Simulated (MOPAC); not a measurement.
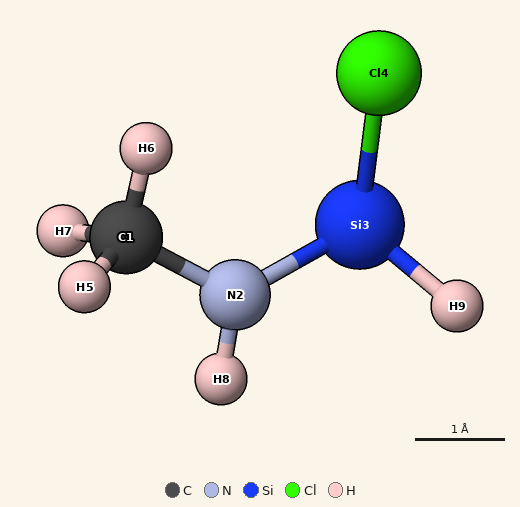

*The input geometry (ball-and-stick view, seen at a tilt; atoms are numbered from 1 in the order of the input).*

## CH5ClNSi: property calculation

The run: property calculation of CH5ClNSi, multiplicity 2, SMILES CN[SiH]Cl. Method and program: PM7-HH, unrestricted, dispersion built in, COSMO solvent dichloromethane (MOPAC 23.2.5).

Some settings of this run were made unusual or wrong on purpose. The geometry comes from this level: GFN2-xTB.

**The input (ch5clnsi.mop)**
```
PM7-HH SCFCRT=1 DOUBLET EPS=8.93 1SCF ITRY=56 PL AUX(PRECISION=6) THREADS=1
CH5ClNSi properties

C     0.000000  0    0.000000  0    0.000000  0   0   0   0
N     1.443144  1    0.000000  0    0.000000  0   1   0   0
Si    1.726525  1  125.671450  1    0.000000  0   2   1   0
Cl    2.035508  1  106.603810  1   40.018550  1   3   2   1
H     1.092265  1  109.704340  1 -148.439750  1   1   2   3
H     1.087385  1  108.632670  1 -119.083890  1   1   5   2
H     1.095421  1  108.529270  1  117.641520  1   1   6   5
H     1.009047  1  111.687440  1  177.823600  1   2   1   6
H     1.457621  1  104.945900  1  -51.625550  1   3   2   8
```

Machine: 1 thread of AMD EPYC (Zen 3), 128 GiB of memory available, shared host.

Run as:
```bash
mopac ch5clnsi.mop
```

**Log**
```
MOPAC v23.2.5
PM7-HH CALCULATION RESULTS

 *  PM7        - The PM7 Hamiltonian to be used
 *  DOUBLET    - SPIN STATE DEFINED AS A DOUBLET
 *  EPS=8.93   - USE COSMO IMPLICIT SOLVATION MODEL
 *  1SCF       - DO 1 SCF AND THEN STOP
 *  THREADS=1  - MULTI-THREADING NOT USED
 *  SCFCRT     - DEFAULT SCF CRITERION REPLACED BY    1.00
 *  ITRY=      - DO A MAXIMUM OF    56 ITERATIONS FOR SCF
 *  AUX        - OUTPUT AUXILIARY INFORMATION
 *  PL         - MONITOR CONVERGENCE IN DENSITY MATRIX
PM7-HH SCFCRT=1 DOUBLET EPS=8.93 1SCF ITRY=56 PL AUX(PRECISION=6) THREADS=1
 CH5ClNSi properties

  ATOM    CHEMICAL      BOND LENGTH      BOND ANGLE     TWIST ANGLE
 NUMBER    SYMBOL       (ANGSTROMS)      (DEGREES)       (DEGREES)
   (I)                     NA:I           NB:NA:I       NC:NB:NA:I       NA    NB    NC
     1       C          0.00000000       0.0000000       0.0000000        0     0     0
     2       N          1.44314400  *    0.0000000       0.0000000        1     0     0
     3      Si          1.72652500  *  125.6714500  *    0.0000000        2     1     0
     4      Cl          2.03550800  *  106.6038100  *   40.0185500  *     3     2     1
     5       H          1.09226500  *  109.7043400  * -148.4397500  *     1     2     3
     6       H          1.08738500  *  108.6326700  * -119.0838900  *     1     5     2
     7       H          1.09542100  *  108.5292700  *  117.6415200  *     1     6     5
     8       H          1.00904700  *  111.6874400  *  177.8236000  *     2     1     6
     9       H          1.45762100  *  104.9459000  *  -51.6255500  *     3     2     8

          CARTESIAN COORDINATES

    NO.       ATOM           X           Y           Z

     1         C          0.0000      0.0000      0.0000
     2         N          1.4431      0.0000      0.0000
     3        Si          2.4499      1.4026      0.0000
     4        Cl          1.5755      2.7462      1.2543
     5         H         -0.3683     -0.8762      0.5382
     6         H         -0.3544      0.8939      0.5077
     7         H         -0.4191     -0.0149     -1.0120
     8         H          1.8160     -0.8323     -0.4318
     9         H          3.7230      0.9515      0.5483

           Empirical Formula: C H5 N Si Cl  =     9 atoms

      MOLECULAR POINT GROUP   :   C1

 DOUBLET STATE CALCULATION

          UHF CALCULATION, NO. OF ALPHA ELECTRONS =   13
                           NO. OF BETA  ELECTRONS =   12
  SCF CRITERION =     1.000
 ITERATION   1 PLS= 0.100E+01 0.000E+00 ENERGY     3464.637403 DELTAE 3364.6374029
 ITERATION   2 PLS= 0.238E+00 0.284E+00 ENERGY       17.174774 DELTAE-3447.4626287
 ITERATION   3 PLS= 0.330E-01 0.294E-01 ENERGY       -4.141188 DELTAE  -21.3159622
 ITERATION   4 PLS= 0.461E-01 0.503E-01 ENERGY      -68.592791 DELTAE  -64.4516025
 ITERATION   5 PLS= 0.124E+00 0.144E+00 ENERGY       16.410291 DELTAE   85.0030816
 ITERATION   6 PLS= 0.687E-01 0.910E-01 ENERGY        3.668467 DELTAE  -12.7418245
 ITERATION   7 PLS= 0.720E-02 0.188E-01 ENERGY      -19.691576 DELTAE  -23.3600423
 ITERATION   8 PLS= 0.325E-02 0.121E-01 ENERGY      -18.223163 DELTAE    1.4684123
 ITERATION   9 PLS= 0.435E-02 0.219E-02 ENERGY      -18.268842 DELTAE   -0.0456784
 ITERATION  10 PLS= 0.151E-02 0.175E-02 ENERGY      -18.289983 DELTAE   -0.0211408
 ITERATION  11 PLS= 0.130E-02 0.495E-03 ENERGY      -18.286749 DELTAE    0.0032334
 ITERATION   1 PLS= 0.750E-03 0.759E-03 ENERGY      -21.790117 DELTAE -121.7901172
 ITERATION   2 PLS= 0.656E-02 0.756E-02 ENERGY      -22.165693 DELTAE   -0.3755760
 ITERATION   3 PLS= 0.296E-02 0.564E-02 ENERGY      -22.259808 DELTAE   -0.0941146
 ITERATION   4 PLS= 0.145E-02 0.447E-02 ENERGY      -22.413812 DELTAE   -0.1540043

 -------------------------------------------------------------------------------
 PM7-HH SCFCRT=1 DOUBLET EPS=8.93 1SCF ITRY=56 PL AUX(PRECISION=6) THREADS=1
 CH5ClNSi properties

     1SCF WAS SPECIFIED, SO BFGS WAS NOT USED
     SCF FIELD WAS ACHIEVED

                              PM7-HH CALCULATION

          FINAL HEAT OF FORMATION =        -22.32473 KCAL/MOL =     -93.40668 KJ/MOL
          VAN DER WAALS AREA      =        124.71 SQUARE ANGSTROMS

          DIELECTRIC ENERGY       =         -0.20314 EV
          COSMO AREA              =        124.71 SQUARE ANGSTROMS
          COSMO VOLUME            =        116.50 CUBIC ANGSTROMS

          IONIZATION POTENTIAL    =          9.078536 EV
          ALPHA SOMO LUMO (EV)    =         -9.079 -0.243
          BETA  SOMO LUMO (EV)    =         -9.588 -1.254
          NO. OF ALPHA ELECTRONS  =         13
          NO. OF BETA  ELECTRONS  =         12
          MOLECULAR WEIGHT        =         94.5957         POINT GROUP:  C1

          MOLECULAR DIMENSIONS (Angstroms)

            Atom       Atom       Distance
            H     9    H     7     4.53049
            H     8   Cl     4     3.80037
            H     5   Si     3     2.09182

          SCF CALCULATIONS        =          2

          WALL-CLOCK TIME         =      0.043 SECONDS
          COMPUTATION TIME        =      0.022 SECONDS

  ATOM    CHEMICAL      BOND LENGTH      BOND ANGLE     TWIST ANGLE
 NUMBER    SYMBOL       (ANGSTROMS)      (DEGREES)       (DEGREES)
   (I)                     NA:I           NB:NA:I       NC:NB:NA:I       NA    NB    NC
     1       C          0.00000000       0.0000000       0.0000000        0     0     0
     2       N          1.44314400  *    0.0000000       0.0000000        1     0     0
     3      Si          1.72652500  *  125.6714500  *    0.0000000        2     1     0
     4      Cl          2.03550800  *  106.6038100  *   40.0185500  *     3     2     1
     5       H          1.09226500  *  109.7043400  * -148.4397500  *     1     2     3
     6       H          1.08738500  *  108.6326700  * -119.0838900  *     1     5     2
     7       H          1.09542100  *  108.5292700  *  117.6415200  *     1     6     5
     8       H          1.00904700  *  111.6874400  *  177.8236000  *     2     1     6
     9       H          1.45762100  *  104.9459000  *  -51.6255500  *     3     2     8

                             CARTESIAN COORDINATES

   1    C        0.000000000     0.000000000     0.000000000
   2    N        1.443144000     0.000000000     0.000000000
   3   Si        2.449943719     1.402584365     0.000000000
   4   Cl        1.575546625     2.746230579     1.254327465
   5    H       -0.368275245    -0.876210741     0.538210843
   6    H       -0.354396413     0.893894663     0.507702327
   7    H       -0.419133490    -0.014878896    -1.011954991
   8    H        1.816030326    -0.832292547    -0.431764696
   9    H        3.722956633     0.951548634     0.548328250

           Empirical Formula: C H5 N Si Cl  =     9 atoms

      MOLECULAR POINT GROUP   :   C1

          ALPHA EIGENVALUES
 -36.64655 -26.03778 -24.19046 -17.70060 -16.44042 -15.26566 -14.58867 -13.27529
 -12.81252 -12.30609 -11.80080 -11.02087  -9.07854  -0.24269   1.12498   3.58379
   5.36360   5.44848   5.77110   6.35918   6.65894  20.82514  21.07983  21.43024
  21.67976  22.48806  70.71515  70.75351  70.86426  71.09023  71.09819

           BETA EIGENVALUES
 -36.20815 -25.98787 -24.11033 -17.62288 -16.36959 -15.07604 -14.43683 -13.26252
 -12.67654 -11.99451 -11.77968  -9.58762  -1.25444  -0.06823   1.31664   3.73258
   5.37701   5.47648   5.85858   6.38247   6.75514  21.07537  21.38756  21.81975
  21.85020  22.71686  70.71496  70.75407  70.86756  71.10452  71.11128

              NET ATOMIC CHARGES AND DIPOLE CONTRIBUTIONS

  ATOM NO.   TYPE          CHARGE      No. of ELECS.   s-Pop       p-Pop       d-Pop
    1          C          -0.243502        4.2435     1.04799     3.19551
    2          N          -0.554900        5.5549     1.55586     3.99904
    3         Si           0.221479        3.7785     0.86169     2.73476     0.18207
    4         Cl          -0.281460        7.2815     1.97868     5.29970     0.00309
    5          H           0.157540        0.8425     0.84246
    6          H           0.158337        0.8417     0.84166
    7          H           0.147477        0.8525     0.85252
    8          H           0.306489        0.6935     0.69351
    9          H           0.088541        0.9115     0.91146
 DIPOLE           X         Y         Z       TOTAL
 POINT-CHG.     0.042    -3.035    -2.022     3.647
 HYBRID        -0.838     0.139    -0.501     0.986
 SUM           -0.797    -2.895    -2.523     3.922

          ATOMIC ORBITAL ELECTRON POPULATIONS

     Atom    s        px        py        pz      x^2-y^2     xz        z^2       yz        xy
    1  C   1.04799   0.84747   1.18051   1.16753
    2  N   1.55586   1.13050   1.26577   1.60277
    3 Si   0.86169   0.89757   0.70536   1.13183   0.04934   0.02485   0.02574   0.03518   0.04696
    4 Cl   1.97868   1.84743   1.73466   1.71761   0.00065   0.00032   0.00028   0.00105   0.00079
    5  H   0.84246
    6  H   0.84166
    7  H   0.85252
    8  H   0.69351
    9  H   0.91146

                    (SZ)    =    0.500000
                    (S**2)  =    0.757240

          ATOMIC ORBITAL SPIN POPULATIONS

    Atom   Total    s     px     py     pz   x^2-y^2  xz     z^2    yz     xy
         Atomic
    1  C -0.0129 -0.001 -0.009 -0.001 -0.002
    2  N  0.2478  0.015  0.015  0.020  0.198
    3 Si  0.7523  0.097  0.010  0.157  0.489 -0.000  0.001 -0.000 -0.000 -0.000
    4 Cl  0.0109  0.001 -0.003  0.001  0.012  0.000  0.000  0.000  0.000  0.000
    5  H  0.0031  0.003
    6  H  0.0013  0.001
    7  H  0.0106  0.011
    8  H -0.0060 -0.006
    9  H -0.0071 -0.007

 *                    *
 * JOB ENDED NORMALLY *
 *                    *

 TOTAL JOB TIME:             0.05 SECONDS

 == MOPAC DONE ==
```

**Outcome**

```tsv
quantity	value
outcome	converged
heat of formation	−22.32 kcal/mol
basis functions	31
⟨S²⟩	0.757
dipole moment	3.92 D
peak memory	0.11 GiB
```

Some settings of this run were drawn to be unusual or wrong. It converged; results that depend on the unusual settings are not reference values. MOPAC's energies along a path are heats of formation.
